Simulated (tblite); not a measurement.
# C₃H₉AsB: frequency calculation

C₃H₉AsB, multiplicity 2, computed with GFN2-xTB harmonic vibrations, gas phase (tblite 0.8.0).

It belongs to a series of runs on one base structure; here: H removed from sp3 C.

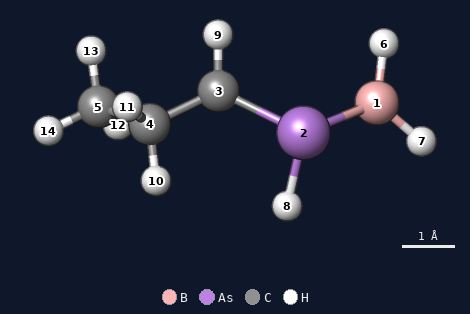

Fig. 1: The input geometry (ball-and-stick view, seen at a tilt; atoms are numbered from 1 in the order of the input). Bond lengths as drawn: As–B 1.94 Å, As–C 1.88 Å, As–H 1.50 Å, B–H 1.17 Å, C–C 1.49 to 1.53 Å and C–H 1.09 to 1.10 Å.

**The input**
```
{"job": {"kind": "ir", "xc": "GFN2-xTB", "basis": "xTB"}, "charge": 0, "multiplicity": 2}
B      3.026629     0.926174     0.183139
As     1.840703    -0.559899    -0.203141
C      0.114941    -0.252199     0.471044
C     -1.125539    -0.807738    -0.147603
C     -2.290053     0.180803    -0.036538
H      3.068830     1.360670     1.271495
H      3.868553     1.210679    -0.579502
H      1.544039    -0.489766    -1.667552
H      0.051290    -0.072389     1.540901
H     -0.942891    -1.034745    -1.203317
H     -1.426404    -1.740533     0.349093
H     -2.048061     1.108600    -0.550121
H     -2.494091     0.410153     1.006971
H     -3.188622    -0.240283    -0.481925
```

The first line tells a small driver script what to run in tblite; the rest is the geometry in Å.

Hardware: 1 CPU thread, shared host.

Command:
```bash
OMP_NUM_THREADS=1 python <driver script> task.json out
```

**What the program printed**
```
mode    cm-1     km/mol
  1      55.7      0.22
  2      77.6      0.56
  3     117.0      2.90
  4     202.2      2.32
  5     236.5      1.93
  6     291.7      6.22
  7     313.0      1.86
  8     450.8     24.09
  9     582.1     21.78
 10     607.2      5.02
 11     633.0     20.02
 12     705.3     41.82
 13     722.2     29.07
 14     788.9     69.87
 15     838.5     29.10
 16     960.6     14.64
 17    1039.4     19.29
 18    1060.2      2.02
 19    1137.2      5.44
 20    1138.5     61.92
 21    1217.5      7.42
 22    1247.7     10.38
 23    1318.8      1.24
 24    1405.7      1.06
 25    1465.8      1.59
 26    1497.5      3.15
 27    1503.6      1.76
 28    1921.9    664.60
 29    2601.5    174.59
 30    2638.6    134.14
 31    2864.1     46.61
 32    2931.0     40.48
 33    2977.2     61.65
 34    3029.5     48.87
 35    3031.4     41.64
 36    3036.1     24.57
```

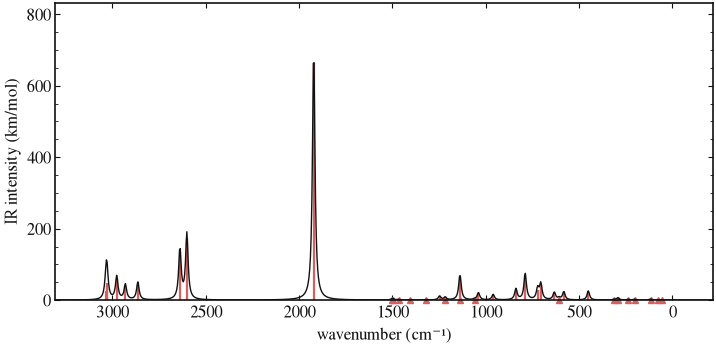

Fig. 2: Harmonic infrared spectrum, unscaled: sticks (degenerate modes added up, dark ones marked on the axis) with a Lorentzian envelope of 16 cm⁻¹ full width, scaled to the tallest stick. 36 modes from 56 to 3036 cm⁻¹, none imaginary. The strongest line is at 1922 cm⁻¹ (665 km/mol).

**Key numbers**

- outcome: converged
- total energy: −394.8010 eV
- zero-point energy: 66.6830 kcal/mol
- peak memory: 0.18 GiB

Timing: the GFN2-xTB harmonic vibrations run behind this (14 atoms in its input) took 0.34 s (wall time) on one thread of Arm Neoverse V1. The machine was shared with other jobs, which can slow a run.
